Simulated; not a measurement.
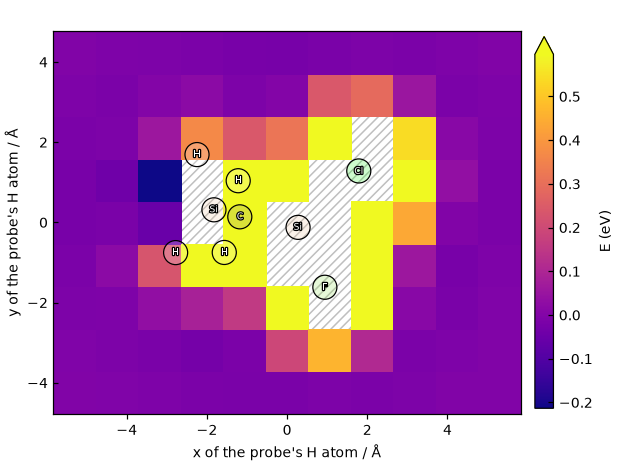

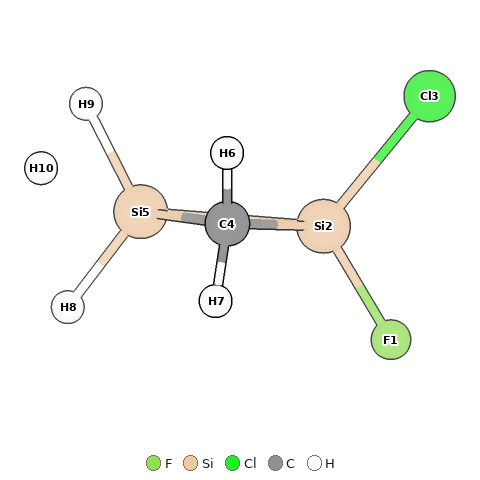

Energy landscape of CH₄ClFSi₂ (SMILES F[Si]1(Cl)C[SiH2]1) with the probe H. The probe is moved over the molecule's main plane. Coordinates scanned: (1) x of the probe's H atom; (2) y of the probe's H atom. Nothing is relaxed (molecule and probe rigid). Grid: 11 × 9 points. At 10 points there is no value (left out of the scan, as a rule where atoms come close). Points are written as (first, second). Energies are in eV, from molecule and probe far apart, each relaxed in its own basis (no counterpoise correction). Energies and slopes of some neighbouring points disagree (a jump in structure or state, or too coarse a mesh). All numbers below come from an electronic-structure code, UKS PBE-D4/def2-SVP.

Drawn: one coloured cell a grid point, labelled circles for the molecule's atoms, projected on the plane, one colour for all values above the top of the scale, hatched blanks where no value was computed. The second picture is the structure at the lowest point.

Q: Where are the lowest and the highest points?

A: The lowest grid point is at (−3.18 Å, 1.06 Å) [nearest 1 H at 1.66 Å], −0.21 eV from molecule and probe far apart, each relaxed in its own basis (no counterpoise correction). The highest grid point, (−1.06 Å, 0.00 Å) [nearest 1 C at 1.07 Å], lies 6.86 eV above the lowest.

Each point was launched as `dft run input.yaml --threads 1 --pin off --max-ram 2560MiB --backend cpu --events-out ev --progress --plain --runs-dir out`. The whole map (89 points run) took 13 min on 1 thread of Arm Neoverse V1 (shared host).
